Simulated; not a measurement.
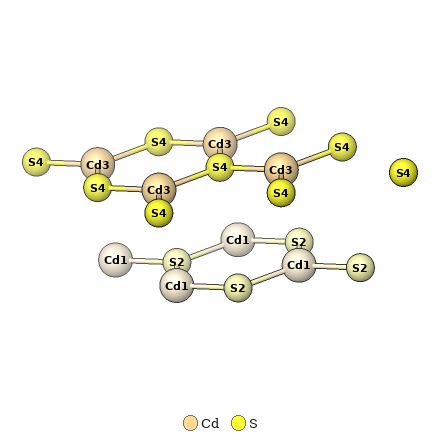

The system is a bilayer of two CdS sheets of the honeycomb type, the upper one turned by 180 degrees about the normal (4 atoms in the cell); the picture shows the structure at the first grid point; the lower layer is drawn fainter. 
- The upper layer of a bilayer is slid over the lower one; relaxed at each slide: the heights of all atoms; the origin of the map has Cd3 above Cd1.
- Places are given modulo a cell vector. The map is drawn in real space over the plane of the slide.
- Grid: 9 × 9 points; 19 points were computed and 62 follow by symmetry.
- All energies are given in J/m² relative to the lowest grid point.
- The relaxed layer distance jumps between some neighbouring points.
- The calculation used DFT PBE+D3(BJ), scalar-relativistic, plane waves, PAW. Settings: cutoff 420 eV, k-mesh 9×9×1, gaussian smearing 0.05 eV, no spin polarisation.

Its coordinates:

```yaml
crystal:
  lattice:
    - [4.23087, 0.00000, 0.00000]
    - [-2.11543, 3.66404, 0.00000]
    - [0.00000, 0.00000, 17.51134]
  atoms:
    - { symbol: Cd, position: [0.33333, 0.66667, 0.25844] }
    - { symbol: S, position: [0.66665, 0.33332, 0.25698] }
    - { symbol: Cd, position: [0.33333, 0.66667, 0.45814] }
    - { symbol: S, position: [0.00000, 0.99999, 0.45975] }
```

Range: slide of the upper layer along the first cell vector from 0.000 to 0.889; slide of the upper layer along the second cell vector from 0.000 to 0.889.

### Predict the map.

The lowest grid point is at (3/9, 6/9) of the cell vectors. The highest grid point, (6/9, 3/9) of the cell vectors, lies 0.65 J/m² above the lowest. Facing atoms of the upper layer at the lowest point: Cd above S of a deeper plane; at the highest: Cd above a hollow, S above S. The relaxed distance between the facing planes is 2.31 Å at the lowest and 3.66 Å at the highest point.

```
second ↓, first →   0/9   1/9   2/9   3/9   4/9   5/9   6/9   7/9   8/9
              8/9  0.58  0.54  0.44  0.30  0.23  0.30  0.44  0.54  0.58
              7/9  0.56  0.44  0.24  0.08  0.08  0.24  0.44  0.56  0.59
              6/9  0.51  0.30  0.08  0.00  0.08  0.30  0.51  0.59  0.59
              5/9  0.46  0.23  0.08  0.08  0.23  0.46  0.59  0.62  0.59
              4/9  0.46  0.30  0.24  0.30  0.46  0.59  0.64  0.64  0.59
              3/9  0.51  0.44  0.44  0.51  0.59  0.64  0.65  0.64  0.59
              2/9  0.56  0.54  0.56  0.59  0.62  0.64  0.64  0.62  0.59
              1/9  0.58  0.58  0.59  0.59  0.59  0.59  0.59  0.59  0.59
              0/9  0.59  0.58  0.56  0.51  0.46  0.46  0.51  0.56  0.58
```

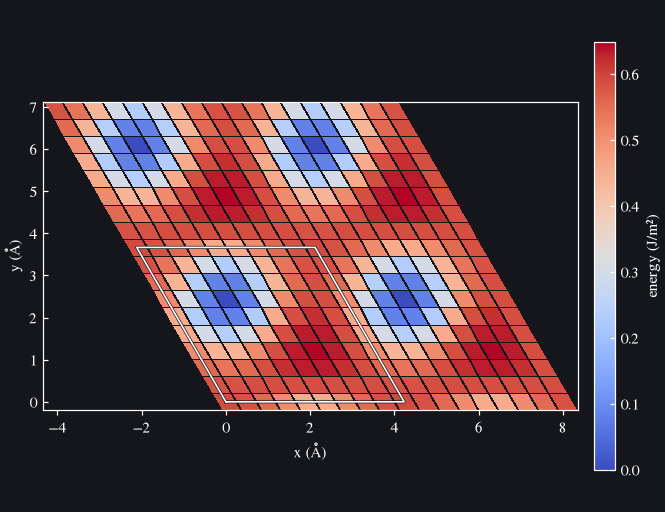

In the figure: one coloured cell a grid point, the outline of one cell of the 2 × 2 shown.

Each point was launched as `dft run input.yaml --threads 1 --pin off --max-ram 3072MiB --backend cpu --events-out ev --progress --plain --runs-dir out`. Time for the 19 points that were run: 43 min on 1 thread of Arm Neoverse V1, on a shared host.
